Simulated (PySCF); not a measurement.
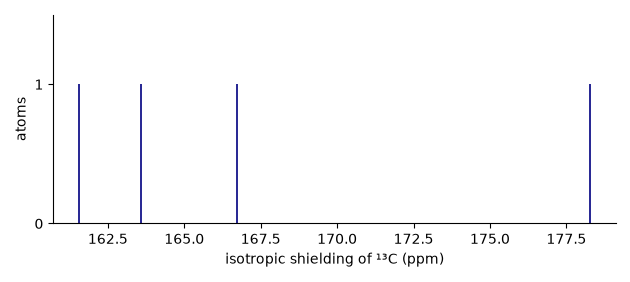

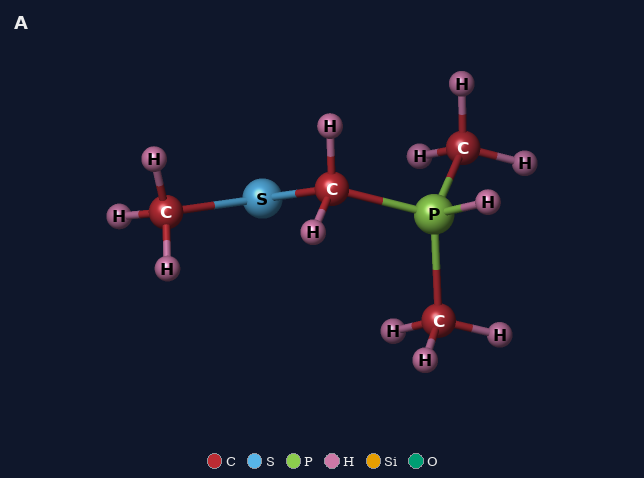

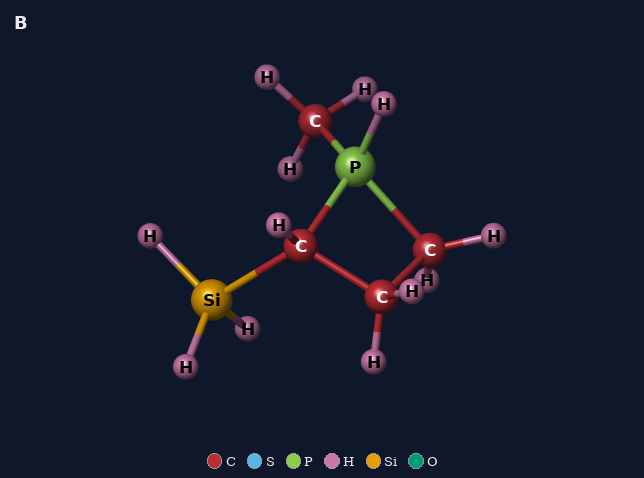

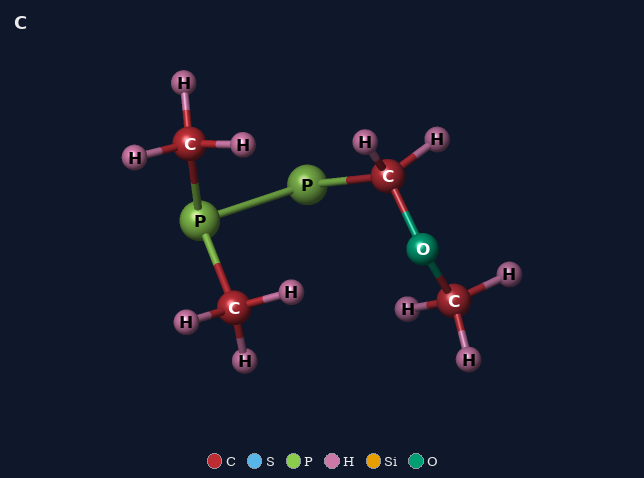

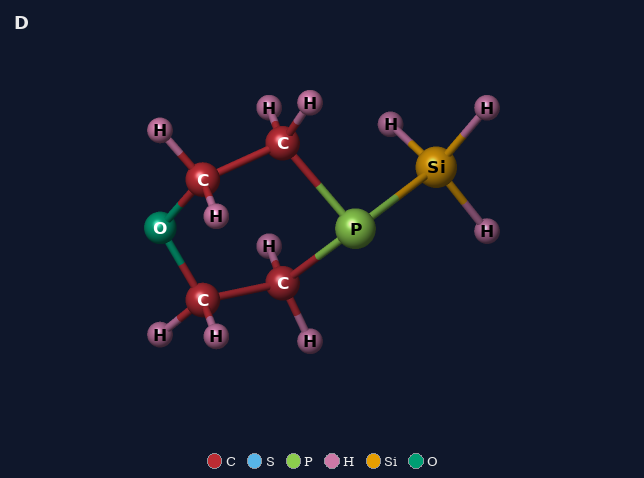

The sticks are computed shieldings of one of the molecules, for one fixed geometry (GFN2-xTB) with near-equal lines merged to their mean. Low shielding means a high chemical shift. Method: GIAO PBE0/pcSseg-1 NMR shielding, non-relativistic, gas phase (PySCF 2.14.0).

Which molecule gives this pattern?

Answer. B, `C[P@@H+]1CC[C@@H]1[SiH3]`. Its 4 C atoms give lines at 161.5, 163.6, 166.7, 178.3 ppm.

The geometry is semi-empirical. Around P, Si such bond lengths and angles can be off by a tenth of an ångström or more and by several degrees, and values that hang on the shape move with them.

Run times: 4 timed runs behind this (PBE0/pcSseg-1 NMR shielding; inputs of 18 atoms) needed 70 to 97 s of wall time each, on one thread (processor not recorded).
